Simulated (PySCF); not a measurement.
Frequency calculation, with input and output: Pd₂S

System: Pd₂S.
Method: RKS-based PBE0, S def2-SVP, Pd def2-SVP with ECP28; non-relativistic Hamiltonian with a scalar-relativistic core potential; density fitting (PySCF 2.14.0).

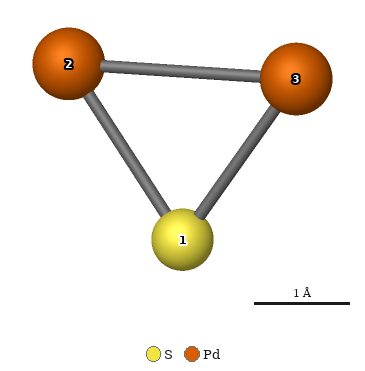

The structure as given in the input (ball-and-stick view, seen at a tilt; atoms are numbered from 1 in the order of the input). Sticks mark near contacts.

Results in brief

```tsv
quantity	value
outcome	converged
total energy	−653.666546 hartree
HOMO	−5.66 eV
LUMO	−3.89 eV
zero-point energy	0.002093 hartree
dipole moment	2.87 D
wavenumbers, lowest and highest	168 and 426 cm⁻¹
hardware	2 threads of Arm Neoverse N1, 98 GiB of memory available, shared host
wall time	35 s (CPU time 61 s)
peak memory	0.78 GiB
```

Input
```python
from pyscf import gto, scf, dft
mol = gto.M(atom='''
S      0.518306     1.475638     0.000000
Pd    -0.078255    -0.222796     1.277158
Pd    -0.078255    -0.222796    -1.277158''',
    basis={'S': 'def2-SVP', 'Pd': 'def2-SVP'},
    ecp={'Pd': 'def2-SVP'},
    charge=0, spin=0)
mf = dft.RKS(mol, xc='PBE0')
mf.grids.atom_grid = (75, 302)
aux = {'S': 'def2-universal-JKFIT', 'Pd': 'def2-universal-JKFIT'}
mf = mf.density_fit(auxbasis=aux)
mf.conv_tol = 1e-09
mf.diis_space = 10
mf.max_cycle = 60
mf.verbose = 4
mf.kernel()
```

The script is an equivalent of the set-up of the self-consistent field. The run itself was carried out by a driver, which started from the orbitals of the step before it where there was one and computed the further properties.

Command:
```bash
OMP_NUM_THREADS=2 python axn.py task.json out
```

What the program printed
```
init E= -653.666545731236
  HOMO = -0.208059658783614  LUMO = -0.142784184652349  gap/eV = 1.77624
cycle= 1 E= -653.666545729526  delta_E= 1.71e-09  |g|= 8.43e-05  |ddm|= 0.000105
  HOMO = -0.208060117554724  LUMO = -0.142784029648823  gap/eV = 1.77625
cycle= 2 E= -653.666545702384  delta_E= 2.71e-08  |g|= 0.000336  |ddm|= 0.000417
  HOMO = -0.208059922885898  LUMO = -0.142784174820228  gap/eV = 1.77624
cycle= 3 E= -653.66654573135  delta_E= -2.9e-08  |g|= 2.71e-06  |ddm|= 0.000334
  HOMO = -0.208059839487011  LUMO = -0.14278420043491  gap/eV = 1.77624
cycle= 4 E= -653.666545731352  delta_E= -1.82e-12  |g|= 2.17e-07  |ddm|= 2.83e-06
  HOMO = -0.208059778078739  LUMO = -0.14278414995654  gap/eV = 1.77624
Extra cycle  E= -653.66654573135  delta_E= 2.5e-12  |g|= 2.5e-07  |ddm|= 1.06e-06
converged SCF energy = -653.66654573135
```

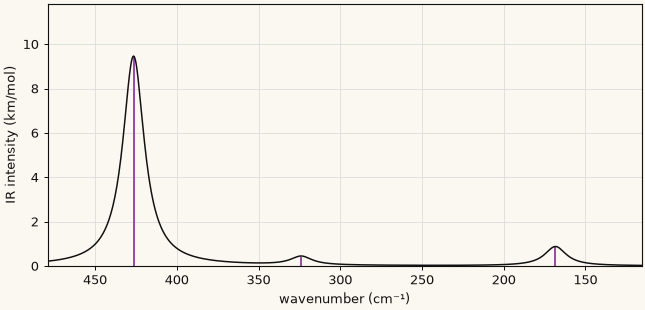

Harmonic infrared spectrum, unscaled: sticks (degenerate modes added up, dark ones marked on the axis) with a Lorentzian envelope of 16 cm⁻¹ full width, scaled to the tallest stick. 3 modes from 168 to 426 cm⁻¹, none imaginary. The strongest line is at 426 cm⁻¹ (9.5 km/mol). All modes, in cm⁻¹ (km/mol): 168 (0.9), 324 (0.4), 426 (9.5).
